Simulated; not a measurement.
WTe2/WTe2 (bilayer of trigonal-prismatic sheets, stacked parallel), computed twice by G0W0.

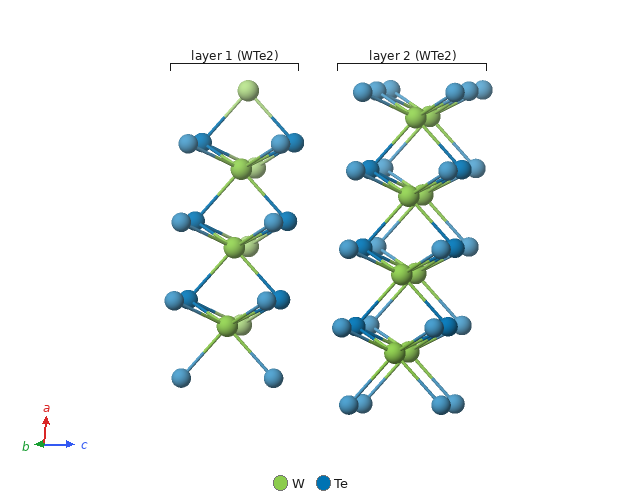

The structure (tungsten green, tellurium blue). 3×1×1 cells are drawn. Some periodic images of atoms are drawn too.

The cell holds 6 atoms: 2 W and 4 Te. Its edges and angles: a = 3.509 Å, b = 3.509 Å, c = 44.300 Å, α = 90.0°, β = 90.0°, γ = 120.0°. Regions: layer 1 (WTe2), 3 atoms (1 W and 2 Te); layer 2 (WTe2), 3 atoms (1 W and 2 Te). Vacuum lies along c.

```xyz
6
Lattice="3.5092 0.0000 0.0000 -1.7546 3.0391 0.0000 0.0000 0.0000 44.3000" Properties=species:S:1:pos:R:3
W     0.0000    2.0261   18.7029
Te    1.7546    1.0130   20.5265
Te    1.7546    1.0130   16.8810
W     0.0000    0.0000   25.5951
Te    0.0000    2.0261   27.4190
Te    0.0000    2.0261   23.7752
```

The structure was relaxed with PBE-D3(BJ). The runs that relaxed it are not among those shown. Spin-orbit coupling is left out unless a run names it.

The first (start PBE, 6×6×1 mesh, 696 empty bands, screening to 75 eV, PAW set soft_1 files; 8 threads of Intel Xeon at 2.80GHz (Skylake/Cascade Lake), shared host) gave, on its mesh: starting gap 1.11 eV, G0W0 gap 1.47 eV, mean of 1 + 4πα/V (set by the cell height) 5.01, 8.8 min.

Question: The second changes empty bands from 696 to 281 and screening cutoff (eV) from 75.0 to 41. What does it give?

It gave: starting gap 1.11 eV, G0W0 gap 1.42 eV, mean of 1 + 4πα/V (set by the cell height) 5.08, 91 s. The G0W0 gap moves by −0.05 eV, +0.00 eV from the start and −0.05 eV from the correction.

Limits: not at the basis limit; coarse mesh for a sheet; no spin-orbit coupling.

[Paths, hosts, dates, memory and timing lines, banners, echoed tables and standing remarks are left out of the program output.]

[Logs are printed without paths, hosts, clocks, repeated set-up lines and the standing remarks that a program may print on its own settings, such as how far it seeks lower states.]

[Runs of the session that timed out or met a known fault of the program may be left out.]

[Cells called generated may have been cut or substituted from an entry of the Crystallography Open Database or the Materials Project.]

[Hosts, paths, dates, database ids (printed as entryN), source tags and the programs' standing remarks are cut or masked in the printed files.]
